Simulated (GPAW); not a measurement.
# H₂ in line between two Ru chains: one junction, four ways to compute it

The conductance of H₂ in line between two Ru chains at zero bias, for electrons of each energy, on one geometry (GPAW), by PBE and DZP basis; PBE and SZP basis; PBE and SZ basis; LDA and DZP basis. SZ, SZP and DZP are atomic-orbital bases of growing size. The atoms stand where they were built, without relaxation. Both spins are treated alike.

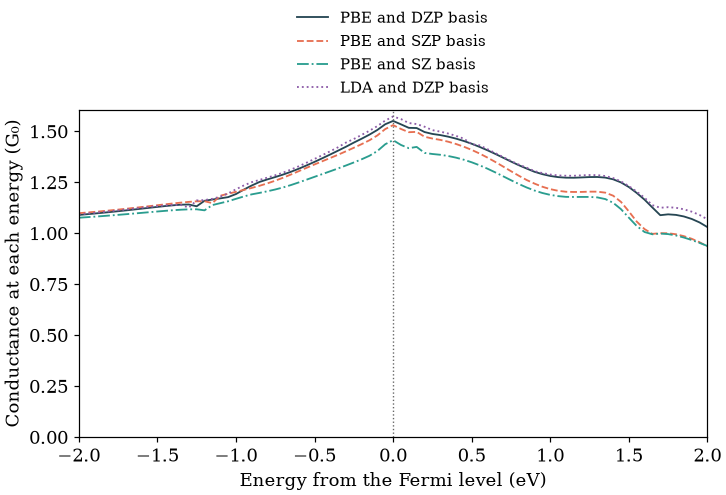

| run | conductance at the Fermi level (G₀ = 2e²/h) |
| --- | --- |
| PBE and DZP basis | 1.55 |
| PBE and SZP basis | 1.53 |
| PBE and SZ basis | 1.46 |
| LDA and DZP basis | 1.57 |

At the Fermi level the conductances lie within 8 % of each other. Over the whole window the curves differ from the first one by 0.05, 0.08 and 0.02 (root mean square). The largest difference from the first one anywhere in the window is 0.16 G₀.

Wall times in the study that this comes from, which may hold more runs than are used here (GPAW, transmission, HRu7, 16 atoms, k-mesh 1×1×3, transverse mesh 1×1), all on 1 thread of Arm Neoverse V1, shared host:

| level | basis | wall time |
| --- | --- | --- |
| PBE, LCAO | dzp | 4 min |
| PBE, LCAO | szp(dzp) | 2.2 min |
| PBE, LCAO | sz(dzp) | 1.7 min |
| LDA, LCAO | dzp | 3.7 min |
